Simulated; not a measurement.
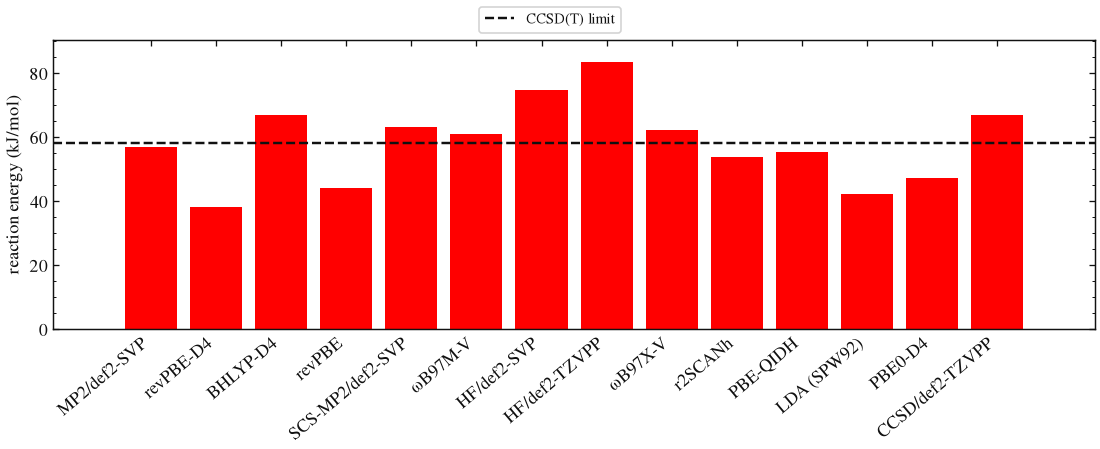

Electronic reaction energy of Si₃H₆O₂ ([SiH3]O[Si]O[SiH3]) [singlet] + CH₄S (CS) → CH₆OSSi₂ (CS[Si]O[SiH3]) [singlet] + SiH₄O (O[SiH3]) (SMILES in brackets) at several levels (functionals in def2-TZVPP unless a basis is named), isolated molecules at PBE0-D4 triple-zeta geometries, minima by their frequencies, no zero-point or thermal terms. The line is frozen-core CCSD(T) at the basis limit (MP2 extrapolated from triple and quadruple zeta, plus CCSD(T) less MP2 in a smaller set). PBE-QIDH holds a correlation term that converges slowly with the basis, so part of the distance to the limit is basis error. No dispersion term is added to revPBE, r2SCANh and PBE-QIDH. The distance of MP2/def2-SVP, SCS-MP2/def2-SVP, HF/def2-SVP and CCSD/def2-TZVPP to the limit includes basis error.

**What do zero-point energy and temperature add?**

Zero-point change 5.4 kJ/mol; at 298.15 K and 1 bar the CCSD(T) limit plus thermal terms gives an enthalpy of reaction of 63.0 and a free energy of 65.0 kJ/mol (harmonic PBE0-D4 modes, ideal gas).

**What range do the values span, the line included?**

From 38.0 kJ/mol (revPBE-D4) to 83.6 kJ/mol (HF/def2-TZVPP).

Known limits of this run: one conformer of each flexible molecule.
